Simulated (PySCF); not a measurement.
**Single-point calculation, with input and output: TiO (charge +1)**

- system: TiO, charge +1, multiplicity 2
- method: UKS PBE-D4/def2-TZVPP (PySCF 2.14.0)

The geometry comes from this level: PBE0-D4/def2-TZVPP.

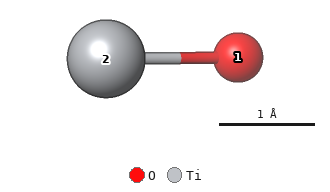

**Figure 1.** The input geometry (ball-and-stick view, seen at a tilt; atoms are numbered from 1 in the order of the input). Sticks mark near contacts.

The input:
```python
import json, numpy as np
from pyscf import gto, scf, dft, mp, cc, lib
mol = gto.M(atom="""
O     -0.000001     0.000001     0.060561
Ti     0.000001    -0.000001     1.615545
""", basis='def2-TZVPP', charge=1, spin=1, verbose=3, max_memory=4000)
def mean_field(mol):
    mf = dft.UKS(mol, xc='pbe')
    mf.grids.level = 3
    mf.disp = "d4"
    mf.conv_tol = 1e-9; mf.chkfile = None; mf.max_cycle = 100
    return mf
last = {}
def solved(mol):
    mf = mean_field(mol); mf.kernel(last.get('dm'))
    if not mf.converged: mf = mf.newton().run(mf.mo_coeff, mf.mo_occ).undo_soscf()
    for _ in range(2 if mol.verbose or not last else 0):   # follow an internal instability downhill
        mo, _, stable, _ = mf.stability(return_status=True)
        if stable: break
        mf.kernel(mf.make_rdm1(mo, mf.mo_occ))
        if not mf.converged: mf = mf.newton().run(mf.mo_coeff, mf.mo_occ).undo_soscf()
    assert mf.converged
    last['dm'] = mf.make_rdm1()
    return mf
out = {}
def energy(mol, gradient=False):
    mf = out['mf'] = solved(mol)
    e = mf.e_tot
    out.update(e=e, ref=mf.e_tot)
    if not gradient: return e
    return e, mf.nuc_grad_method().kernel()
print('Total energy: %.8f Eh' % energy(mol))
mf = out.pop('mf')
out['s2'] = mf.spin_square()[0]
out['dipole'] = mf.dip_moment(unit='Debye').tolist()
out['x'] = mol.atom_coords(unit='angstrom').tolist()
json.dump(out, open('result.json', 'w'))
```

Launched with:
```bash
OMP_NUM_THREADS=2 python input.py
```

What the program printed:
```
WARN: HOMO -0.181192690265339 >= LUMO -0.181192690265332
converged SCF energy = -924.163208663215  <S^2> = 0.756405  2S+1 = 2.0063948
<class 'pyscf.dft.uks.UKS'> wavefunction has an internal instability
converged SCF energy = -924.163234329556  <S^2> = 0.75640212  2S+1 = 2.0063919
<class 'pyscf.dft.uks.UKS'> wavefunction is stable in the internal stability analysis
Total energy: -924.16323433 Eh
WARN: System has nonzero charge 1; the dipole moment is origin-dependent.
Location of origin: [0. 0. 0.]
Dipole moment(X, Y, Z, Debye):  0.00001, -0.00001, 11.49589
```

Results in brief:

| quantity | value |
| --- | --- |
| outcome | converged |
| total energy | −25147.7627 eV |
| ⟨S²⟩ | 0.756 |
| SCF solution under orbital rotations | stable |
| hardware | 2 threads of Arm Neoverse V2, 24 GiB of memory available, shared host |
| wall time | 32 s (CPU time 62 s) |
| peak memory | 1.4 GiB |
